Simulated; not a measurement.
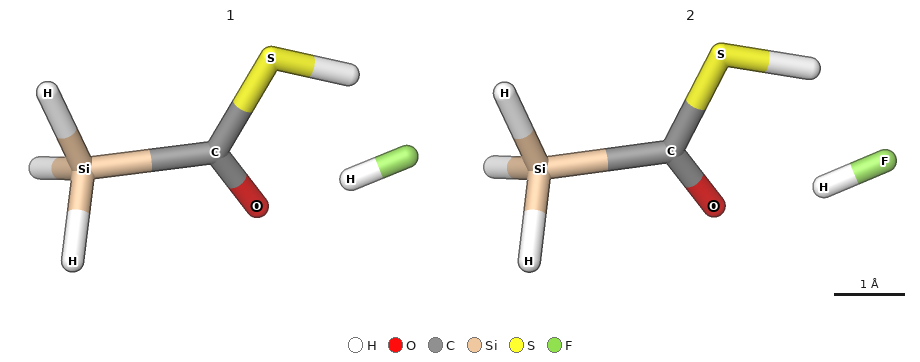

Two geometries of CH₅FOSSi (started from a transition state, displaced along its imaginary mode), drawn at one scale. One is the start of a relaxation, the other its converged end. Style: stick. Shown from a free direction.

These are results of RKS PBE0-D4/def2-TZVP, not measurements. Set-up: force threshold 0.005 eV/Å; at most 200 steps.

Question: Which of the two is the end point?

Answer: Structure 2 is the relaxed one. The atom that moves furthest after the best rigid fit is the F atom (0.28 Å). By element the largest moves are F 0.28 Å, H 0.24 Å, S 0.15 Å, C 0.06 Å, Si 0.06 Å, O 0.05 Å. Some distances before and after: H–O 1.405 → 1.618 Å, H–S 1.224 → 1.354 Å, F–H 0.863 → 0.952 Å, C–O 1.212 → 1.218 Å. Bond angles that change, for instance: O–C–S 121.8° → 124.6°, Si–C–S 118.5° → 115.8°. Over 10 geometry steps the energy falls by 19.0 kcal/mol. The largest force component goes from 7.4 to 0.0044 eV/Å.

Run time: the PBE0-D4/def2-TZVP run behind this (10 atoms in its input) took 83 s on 4 threads of Intel Xeon at 2.5 GHz. The command was `dft run in.yaml --threads 4 --pin off --events-out ev --progress --plain --max-ram 9574MiB`. The host was shared with other jobs. The program was a development build.
